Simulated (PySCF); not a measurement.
# C₄H₅BrO: a tour of settings, part 2 of 2

PySCF 2.14.0. Atoms count from 0. Earlier steps stand in the parts before.

### Step 5. Nuclear shieldings: PBE0/STO-3G

The job: settings as JSON, then the geometry in Å.

```
{"job": {"kind": "nmr", "xc": "PBE0", "basis": "STO-3G", "pop": false, "grid": 1}, "charge": 0, "multiplicity": 1}
Br     2.834304    -0.330127    -0.542998
C      1.007507    -0.084693    -0.196430
C      0.339546     1.053828    -0.109532
C     -1.093027     0.739729     0.182969
O     -1.173321    -0.679901     0.256336
C      0.098764    -1.255380     0.027031
H      0.710324     2.054061    -0.221000
H     -1.420848     1.173642     1.137333
H     -1.762771     1.103521    -0.608248
H      0.060345    -1.918716    -0.849025
H      0.404603    -1.853292     0.897601
```

With the program's defaults for keys left out, this is: GIAO PBE0/STO-3G NMR shielding, non-relativistic, gas phase.

Log:

```text
final grid: 45592 points
cycle   1  E = -2773.1545786968  dE = -2.393e+00  |g| = 4.883e-01  |ddm| = 4.493e+00
cycle   2  E = -2773.1804301368  dE = -2.585e-02  |g| = 4.925e-01  |ddm| = 1.645e+00
cycle   3  E = -2773.2588138486  dE = -7.838e-02  |g| = 3.459e-02  |ddm| = 7.625e-01
cycle   4  E = -2773.2591783984  dE = -3.645e-04  |g| = 1.575e-02  |ddm| = 6.842e-02
cycle   5  E = -2773.2592244560  dE = -4.606e-05  |g| = 9.976e-03  |ddm| = 3.183e-02
cycle   6  E = -2773.2592550397  dE = -3.058e-05  |g| = 1.237e-03  |ddm| = 1.308e-02
cycle   7  E = -2773.2592555427  dE = -5.030e-07  |g| = 1.102e-04  |ddm| = 1.948e-03
cycle   8  E = -2773.2592555484  dE = -5.661e-09  |g| = 3.614e-05  |ddm| = 2.944e-04
cycle   9  E = -2773.2592555489  dE = -5.407e-10  |g| = 7.156e-06  |ddm| = 7.493e-05
converged SCF energy = -2773.2592555489

GIAO shielding tensors (ppm)
atom      isotropic    diamagn.    paramagn.     s11        s22        s33       span
  0 Br    2660.223    3095.780    -435.557   2368.021   2683.478   2929.171    561.150
  1 C      119.193     257.750    -138.558     50.390    138.885    168.303    117.913
  2 C      129.719     256.017    -126.298     46.673    149.361    193.124    146.451
  3 C      171.050     247.773     -76.722    137.402    164.666    211.084     73.682
  4 O      351.254     372.397     -21.144    276.931    360.523    416.307    139.376
  5 C      170.348     248.201     -77.853    135.227    162.316    213.501     78.274
  6 H       27.882      31.142      -3.260     25.093     26.275     32.277      7.184
  7 H       29.939      29.845       0.095     25.407     27.145     37.267     11.860
  8 H       29.939      29.839       0.100     25.411     27.142     37.263     11.852
  9 H       29.932      30.023      -0.091     24.507     29.110     36.179     11.672
 10 H       29.930      30.023      -0.093     24.498     29.118     36.175     11.677
```

Run time: 3.7 s. Hardware: 1 thread of Arm Neoverse N1, shared host; peak memory 0.42 GiB.

In short: δ C1 117.0, C2 106.5, C5 65.8, C3 65.1, H6 5.14, H9 3.09 ppm (means over like atoms).

### Step 6. Indirect couplings: BHandHLYP/6-31G

Settings changed since step 5:

```diff
@@ -1,2 +1,2 @@
-{"job": {"kind": "nmr", "xc": "PBE0", "basis": "STO-3G", "pop": false, "grid": 1}, "charge": 0, "multiplicity": 1}
+{"job": {"kind": "j", "xc": "BHandHLYP", "basis": "6-31G", "scf": {"guess": "huckel"}}, "charge": 0, "multiplicity": 1}
 Br     2.834304    -0.330127    -0.542998
```

With the program's defaults for keys left out, this is: BHandHLYP/6-31G indirect spin-spin coupling, non-relativistic, gas phase.

Log:

```text
final grid: 95976 points
cycle   1  E = -2800.5034173925  dE =  8.877e-01  |g| = 3.724e+00  |ddm| = 6.556e+00
cycle   2  E = -2788.1837240462  dE =  1.232e+01  |g| = 5.140e+00  |ddm| = 2.239e+01
cycle   3  E = -2802.6675343054  dE = -1.448e+01  |g| = 2.021e+00  |ddm| = 2.205e+01
cycle   4  E = -2804.0519909860  dE = -1.384e+00  |g| = 7.132e-01  |ddm| = 3.906e+00
cycle   5  E = -2804.1693064015  dE = -1.173e-01  |g| = 8.789e-02  |ddm| = 8.684e-01
cycle   6  E = -2804.1707561010  dE = -1.450e-03  |g| = 2.837e-02  |ddm| = 1.343e-01
cycle   7  E = -2804.1709494194  dE = -1.933e-04  |g| = 9.178e-03  |ddm| = 3.927e-02
cycle   8  E = -2804.1709706367  dE = -2.122e-05  |g| = 4.068e-03  |ddm| = 1.398e-02
cycle   9  E = -2804.1709756252  dE = -4.989e-06  |g| = 7.979e-04  |ddm| = 6.835e-03
cycle  10  E = -2804.1709758313  dE = -2.061e-07  |g| = 1.997e-04  |ddm| = 1.384e-03
cycle  11  E = -2804.1709758449  dE = -1.360e-08  |g| = 5.051e-05  |ddm| = 3.545e-04
cycle  12  E = -2804.1709758457  dE = -7.522e-10  |g| = 1.621e-05  |ddm| = 1.047e-04
converged SCF energy = -2804.1709758457

Indirect spin-spin couplings (Hz)
  i      j    bonds     total        FC       PSO       DSO        SD
  1 C    2 C    1    113.193   120.719    -7.889     0.363         -
  1 C    3 C    2     -1.013    -1.388     0.296     0.079         -
  1 C    4 O    2      1.619     1.307     0.359    -0.047         -
  1 C    5 C    1     62.546    63.442    -1.278     0.382         -
  1 C    6 H    2    -15.881   -14.501    -1.215    -0.165         -
  1 C    7 H    3     17.783    17.968     0.005    -0.191         -
  1 C    8 H    3     17.763    17.949     0.005    -0.190         -
  1 C    9 H    2    -16.639   -16.818    -0.091     0.269         -
  1 C   10 H    2    -16.624   -16.802    -0.091     0.269         -
  2 C    3 C    1     58.068    59.149    -1.359     0.278         -
  2 C    4 O    2      0.474     0.103     0.389    -0.018         -
  2 C    5 C    2     -0.704    -0.603    -0.140     0.038         -
  2 C    6 H    1    191.108   189.890     0.074     1.144         -
  2 C    7 H    2    -15.279   -15.234    -0.030    -0.015         -
  2 C    8 H    2    -15.280   -15.236    -0.029    -0.016         -
  2 C    9 H    3     13.864    14.145     0.021    -0.303         -
  2 C   10 H    3     13.833    14.115     0.022    -0.304         -
  3 C    4 O    1     15.157    16.367    -1.051    -0.159         -
  3 C    5 C    2     -0.308     0.067    -0.378     0.003         -
  3 C    6 H    2      4.970     5.140     0.024    -0.194         -
  3 C    7 H    1    176.282   174.895     0.301     1.086         -
  3 C    8 H    1    176.307   174.920     0.301     1.086         -
  3 C    9 H    3     -0.836    -0.535     0.073    -0.373         -
  3 C   10 H    3     -0.758    -0.456     0.073    -0.375         -
  4 O    5 C    1     16.831    17.522    -0.524    -0.168         -
  4 O    6 H    3     -1.339    -1.491    -0.107     0.258         -
  4 O    7 H    2     -9.118    -8.559    -0.600     0.042         -
  4 O    8 H    2     -9.092    -8.534    -0.600     0.042         -
  4 O    9 H    2     -9.320    -8.813    -0.530     0.023         -
  4 O   10 H    2     -9.357    -8.848    -0.532     0.023         -
  5 C    6 H    3      7.847     8.130     0.182    -0.465         -
  5 C    7 H    3     -1.341    -1.039     0.073    -0.376         -
  5 C    8 H    3     -1.394    -1.093     0.073    -0.374         -
  5 C    9 H    1    179.415   177.925     0.252     1.238         -
  5 C   10 H    1    179.491   178.002     0.251     1.238         -
  6 H    7 H    3      5.558     5.866     0.322    -0.631         -
  6 H    8 H    3      5.549     5.859     0.324    -0.635         -
  6 H    9 H    4     -7.133    -5.970     0.651    -1.814         -
  6 H   10 H    4     -7.113    -5.949     0.651    -1.815         -
  7 H    8 H    2    -25.173   -24.307     0.984    -1.850         -
  7 H    9 H    4      9.554    10.962     0.779    -2.186         -
  7 H   10 H    4      6.627     7.308     0.267    -0.947         -
  8 H    9 H    4      6.723     7.396     0.262    -0.936         -
  8 H   10 H    4      9.551    10.958     0.779    -2.186         -
  9 H   10 H    2    -23.886   -23.433     0.917    -1.370         -
```

Run time: 14 s. Hardware: 1 thread of Arm Neoverse N1, shared host; peak memory 0.53 GiB.

The basis is not made for couplings: without tight functions at the nuclei these values are rough.

Couplings of 1 Hz or more, nine at most for each number of bonds, with means over like pairs (isotopes 13C, 1H, 17O):

```csv
pair,bonds,J (Hz),Fermi contact (Hz),dihedral (°)
C2–H6,1,191.1,189.9,–
C5–H9,1,179.5,178.0,–
C3–H7,1,176.3,174.9,–
C1–C2,1,113.2,120.7,–
C1–C5,1,62.5,63.4,–
C2–C3,1,58.1,59.1,–
O4–C5,1,16.8,17.5,–
C3–O4,1,15.2,16.4,–
H7–H8,2,-25.2,-24.3,–
H9–H10,2,-23.9,-23.4,–
C1–H9,2,-16.6,-16.8,–
C1–H6,2,-15.9,-14.5,–
C2–H7,2,-15.3,-15.2,–
O4–H9,2,-9.3,-8.8,–
O4–H7,2,-9.1,-8.5,–
C3–H6,2,5.0,5.1,–
C1–O4,2,1.6,1.3,–
C1–H7,3,17.8,18.0,119
C2–H9,3,13.8,14.1,119
C5–H6,3,7.8,8.1,-180
H6–H7,3,5.6,5.9,-61
C5–H7,3,-1.4,-1.1,-121
O4–H6,3,-1.3,-1.5,-180
H7–H9,4,9.6,11.0,–
H6–H9,4,-7.1,-6.0,–
H7–H10,4,6.7,7.4,–
```

Where two rows join the same classes of atoms, they are the two kinds of pair (J and J′ of an AA′XX′ pattern), each a mean over its own pairs alone.

The spin-dipole term was not solved, so all couplings lack that part.

The response was solved for the nuclei of C, H alone, so couplings that need other nuclei can be missing.

Quadrupole couplings from the field gradients of the same density:

```csv
atom,isotope,eQq/h (MHz),η
Br0,79Br,540.8,0.03
O4,17O,12.8,0.95
```

Shifts (PBE0/pcSseg-1, scaled to CDCl3) and these couplings together give the proton spectrum at 400 MHz below. Couplings to quadrupolar nuclei are left out.

1H NMR δ 5.85 (tt, J = 7.1, 5.6 Hz, 1H), 4.94 (m, 2H), 4.73 (m, 2H).

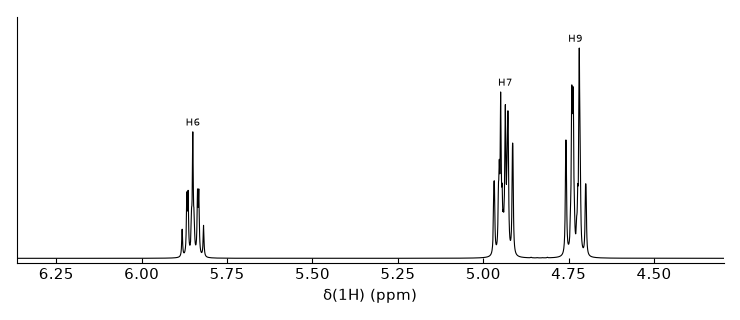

Simulated proton spectrum at 400 MHz, by exact diagonalisation of each spin system; lines 1.2 Hz wide, exchangeable protons uncoupled.

### Step 7. Comparing the runs: NMR shifts

Shifts (ppm) of some atoms, chosen among heavy atoms and hydrogens apart, means over like atoms, with basis size and wall time:

```csv
run,C1,C2,C5,C3,H7,H9,O4,functions,time
PBE0/pcSseg-1,138.7,135.4,83.8,81.4,5.12,4.91,30.9,151,71 s
PBE0/STO-3G,117.0,106.5,65.8,65.1,3.08,3.09,-7.8,48,3.7 s
```

### Step 8. Results

This closing draws on all 2 parts.

| quantity | value |
| --- | --- |
| lowest singlet (KT3/pcseg-1) | 5.03 eV (247 nm), f = 0.002 |
| brightest single state of those computed | state 18, 8.45 eV, f = 0.366 |
| 13C shifts against TMS (PBE0/pcSseg-1) | 138.7, 135.4, 83.8, 81.4 ppm |
| 1H shifts against TMS (PBE0/pcSseg-1, means over atoms taken as alike) | 6.09, 5.12, 4.91 ppm |
| 79Br shifts against HBr (PBE0/pcSseg-1) | 421 ppm |
| 17O shifts against H2O (PBE0/pcSseg-1) | 30.9 ppm |
| largest coupling of the table (BHandHLYP/6-31G) | 1J(C,H) C2–H6, 191.1 Hz |
| range of the shift of O4 | -7.8 to 30.9 ppm |
| property runs in this session | 5, of which 1 failed and 1 gave unsound results |

Single values in the summary come from the first run of each kind that ended normally (KT3/pcseg-1; PBE0/pcSseg-1; BHandHLYP/6-31G), which need not be the best level. The first singlet state (HOMO→LUMO+1 0.99) lies at 5.03 eV and is weak; of the 25 states computed, the strongest absorption comes from state 18 at 8.45 eV. The basis of KT3/pcseg-1 has no diffuse functions, so Rydberg states are missing and the high states are unreliable. C1 stands next to heavy halogen, whose spin-orbit shielding this run leaves out, so the computed shift lies too far downfield, most of all for carbon beside Br or I. At PBE0/pcSseg-1: Shielding is most anisotropic at Br0 (span 1269 ppm, paramagnetic term -920 ppm). In the run at BHandHLYP/6-31G, the largest coupling of the table is C2–H6, 191.1 Hz, of which the Fermi-contact term gives 189.9 Hz. Couplings across rotatable bonds belong to this one conformer; where others are populated, the observed values are averages. Among the atoms with a shift in every run: Across the 2 runs the shift of O4 moves most, between -7.8 (PBE0/STO-3G) and 30.9 ppm (PBE0/pcSseg-1). A minimal basis is unusable for shieldings, so that end is no result. Spin-orbit coupling is left out, which matters for shieldings and couplings at and beside the heavy atoms. Couplings from bases without tight functions are rough.
